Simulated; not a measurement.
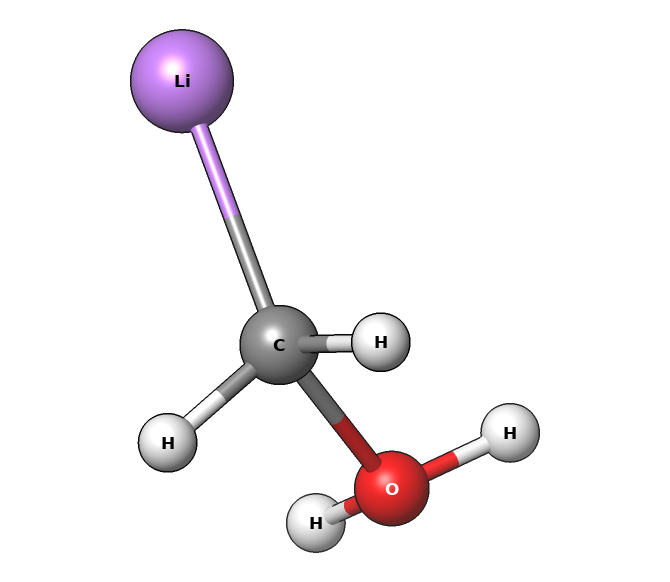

The picture shows a molecular structure as a ball-and-stick model.

State: charge +1, singlet. Computed geometry: PBE0-D4/def2-TZVP optimisation. No frequency run is at hand to confirm it as a minimum.

> What is the molecular formula?

CH₄LiO⁺, 7 atoms: 1 carbon, 4 hydrogen, 1 lithium and 1 oxygen.

> How many sets of symmetry-equivalent atoms are there?

5: 1 Li, 1 C, 1 O, 2 H, 2 H.

> Give a SMILES string for it.

[Li][CH2][OH2+]

> Which point group does it belong to?

Cs.

> Count the bonded pairs by element.

2 C–H, 2 O–H, 1 C–Li, 1 C–O.

Time and hardware: the PBE0-D4/def2-TZVP relaxation behind this (7 atoms in its input) took 9 s of wall time on 2 threads of Arm Neoverse V2. The host was shared with other jobs. The program was a development build.
